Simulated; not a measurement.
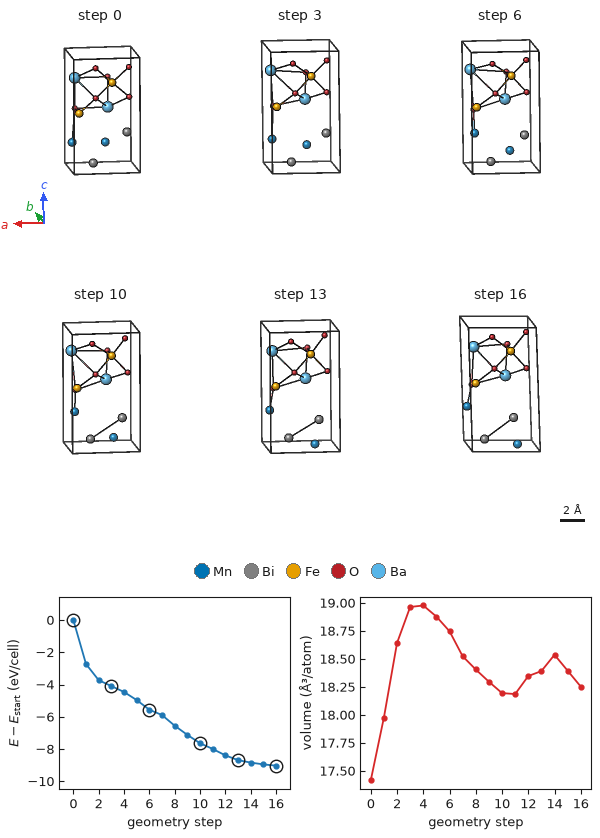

Frames of a relaxation of an interface cell of composition BaMnFeBiO3, marked on the history of the run. The picture is a ball-and-stick view of the cell of the calculation, seen slightly off an axis.

The start is a stack structure.

These are results of DFT, PAW plane waves, PBE+U, not measurements. Settings: plane-wave cutoff 420 eV; k-point mesh 3 × 4 × 2; occupations fermi dirac; smearing width 0.1 eV; mesh shifted by (0, 0.5, 0.5); collinear spin; U = 5.15 eV on Fe d; U = 3.94 eV on Mn d; cell and atoms relaxed; force threshold 0.03 eV/Å; at most 40 steps.

Q: What happens along the run?

A: The run was cut off at its time limit before the relaxation converged, so the last structure is only a point on the way. Over 16 geometry steps the energy falls by 9.030 eV per cell of the calculation. The largest force component goes from 8.4 to 0.39 eV/Å. Pressure: 11.01 GPa at the start and 0.39 GPa at the end. A Mn atom moves most relative to the cell: 2.52 Å roughly along [−1 0 −1]. Largest moves by element: Mn 2.52 Å, Bi 1.35 Å, O 0.53 Å, Ba 0.44 Å, Fe 0.31 Å. The volume changes by +4.8 %, with a 5.789 → 5.944 Å (+2.7 %), b 4.161 → 3.950 Å (−5.1 %), c 10.125 → 10.925 Å (+7.9 %), α 88.9° → 87.6°, β 88.9° → 85.7°. Near-neighbour distances that change, for instance: Ba–Mn 3.108 → 6.119 Å, Mn–O 4.373 → 2.167 Å, Mn–O 4.142 → 2.200 Å, Ba–Mn 5.412 → 3.497 Å. New bonds form: Bi–Bi (3.93 → 3.13 Å), Bi–O (3.15 → 2.42 Å), Mn–O (3.98 → 2.16 Å), Mn–O (4.14 → 2.20 Å). Bonds break: Bi–Fe (2.36 → 3.92 Å). Among the angles between lasting bonds that change: O–Fe–O 176.8° → 144.7°, Fe–O–Fe 176.8° → 144.7°, Ba–O–Ba 177.8° → 150.0°. From step 0 to 3: a Mn atom moves most (0.44 Å), volume +8.9 %, energy −4.095 eV per cell of the calculation. From step 3 to 6: Mn atoms move most (0.58 Å), volume −1.1 %, energy −1.465 eV per cell of the calculation. From step 6 to 10: a Mn atom moves most (0.81 Å), volume −2.9 %, energy −2.076 eV per cell of the calculation. From step 10 to 13: a Mn atom moves most (0.58 Å), volume +1.1 %, energy −1.049 eV per cell of the calculation. From step 13 to 16: a Bi atom moves most (0.50 Å), volume −0.8 %, energy −0.345 eV per cell of the calculation.

```csv
step,"E − E(0), meV/atom","largest force component, eV/Å","pressure, GPa","volume, Å³/atom"
0,0.00,8.3507,11.01,17.417
1,-194.76,2.2915,5.03,17.977
2,-266.29,1.2835,1.80,18.643
3,-292.51,0.8236,0.38,18.964
4,-318.53,0.8735,-0.24,18.977
5,-354.29,1.2618,-0.46,18.878
6,-397.12,0.9654,-0.15,18.747
7,-420.74,2.7351,1.36,18.524
8,-467.79,1.3884,0.28,18.406
9,-508.39,1.5367,0.29,18.296
10,-545.42,1.2283,0.75,18.195
11,-570.73,1.2148,1.39,18.186
12,-599.26,0.7285,0.39,18.347
13,-620.32,0.5528,0.58,18.391
14,-631.32,0.5860,-0.30,18.537
15,-639.20,0.5089,0.03,18.395
16,-644.99,0.3904,0.39,18.253
```

Cost: the run behind this (14 atoms in its input) was stopped at its time limit after 77 min of wall time on 2 threads of Arm Neoverse V1, with a peak memory of 2 GiB. The command was `dft run input.yaml --threads 2 --pin off --max-ram 4096MiB --backend cpu --events-out ev --progress --plain --runs-dir out`. The host was shared, and the program was a development build.
